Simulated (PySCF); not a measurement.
**C$_{2}$H$_{9}$FO$_{2}$Si$_{4}$: density, localisation and related maps**

The calculation's input:

```
{"job": {"kind": "nmr", "xc": "PBE0", "basis": "pcSseg-1"}, "charge": 0, "multiplicity": 1}
C      2.905059     0.532358    -0.091579
C      2.014551    -0.397869     0.206510
F      2.459290    -1.602500     0.664815
Si     0.120932    -0.291349     0.087452
O     -0.108432     1.233301    -0.453739
Si    -0.852529     2.603153    -0.901226
Si    -1.135801    -2.037911    -0.850758
O     -1.774664    -2.182515     0.677899
Si    -1.217831    -1.117837     1.829897
H      3.966662     0.379432     0.011601
H      2.562674     1.482820    -0.453560
H     -2.215742     2.275144    -1.314099
H     -0.050247     3.118083    -2.008696
H     -0.830425     3.479697     0.267899
H     -0.529066    -3.329676    -1.164748
H     -2.274251    -1.790414    -1.737661
H     -2.402677    -0.410892     2.321418
H     -0.646261    -1.936710     2.896919
```

Launched as:

```sh
OMP_NUM_THREADS=1 python probes_run.py task.json out
```

Geometry: GFN2-xTB.

Theory: PBE0/pcSseg-1, SCF density, gas phase, non-relativistic in PySCF.

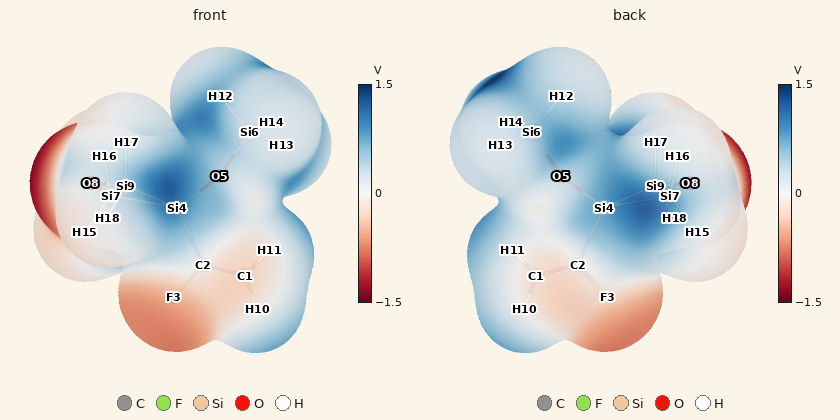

Figure 1. The molecular electrostatic potential painted on the density surface at 0.001 e/bohr³, seen from the front and from behind; red is negative and blue positive.

Q: Where is the surface potential most negative and most positive?

A: The most negative region (about −1.3 V) lies over O8, the most positive (about +1.3 V) over Si6. O8 is a likely acceptor of a hydrogen bond.

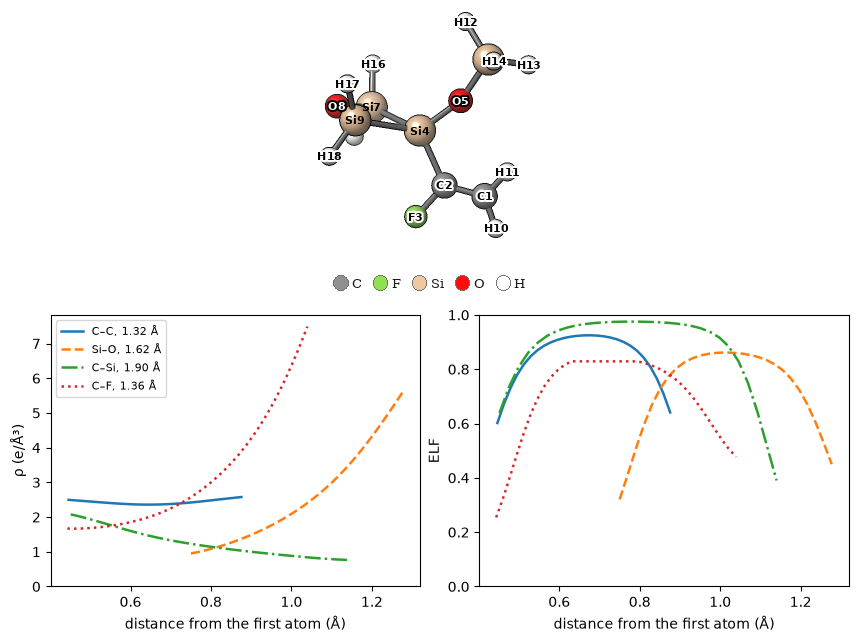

Figure 2. Total electron density and ELF along straight lines between neighbouring atoms. The curves leave out the atomic cores. The structure is drawn too.

Q: Compare the contacts.

A: C–C (1.32 Å): ρ is about 2.4 e/Å³ halfway; the ELF peaks at about 0.90 between the atoms: a multiple bond.
Si–O (1.62 Å): ρ is about 1.1 e/Å³ halfway; the ELF peaks at about 0.85 between the atoms, as expected for a polar covalent bond.
C–Si (1.90 Å): ρ at the midpoint is about 0.94 e/Å³; the ELF peaks at about 1 between the atoms: a shared electron pair.
C–F (1.36 Å): the density is about 2.2 e/Å³ at the midpoint, with its minimum of 1.7 e/Å³ about 0.5 Å from C; the ELF peaks at about 0.85 between the atoms, as expected for a polar covalent bond.

The PBE0/pcSseg-1 NMR shielding run behind this (18 atoms in its input) took 1.9 min (wall time) on one thread of Arm Neoverse N1, with a peak memory of 1 GiB. The host was shared with other jobs.
